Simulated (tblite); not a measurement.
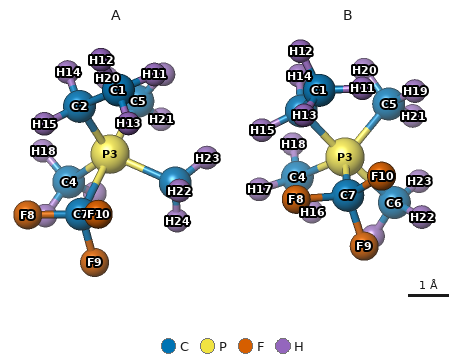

Two geometries of C₆H₁₄F₃P, drawn at one scale. One is the start of a relaxation, the other its converged end. Style: ball-and-stick. Shown from a free direction.

The calculation used tblite, GFN2-xTB geometry optimisation, gas phase. 

Q: Which geometry has the lower energy?

A: Structure A is the relaxed one. The atom that moves furthest after the best rigid fit is F10 (1.62 Å). Largest moves by element: F 1.62 Å, H 1.59 Å, C 1.13 Å, P 0.13 Å. Among the contacts that change: P3–C7 1.800 → 2.090 Å, P3–C5 1.800 → 1.905 Å, C2–P3 1.783 → 1.853 Å, C6–H23 1.129 → 1.086 Å. Bond angles that change, for instance: C2–P3–C6 175.1° → 120.9°, C5–P3–C7 125.9° → 177.9°, C4–P3–C7 116.9° → 87.0°. Among other motions, groups turn about P3–C4 by about 40°, C1–C2 by about 25°. The energy falls by 58.1 kcal/mol in 181 geometry steps.
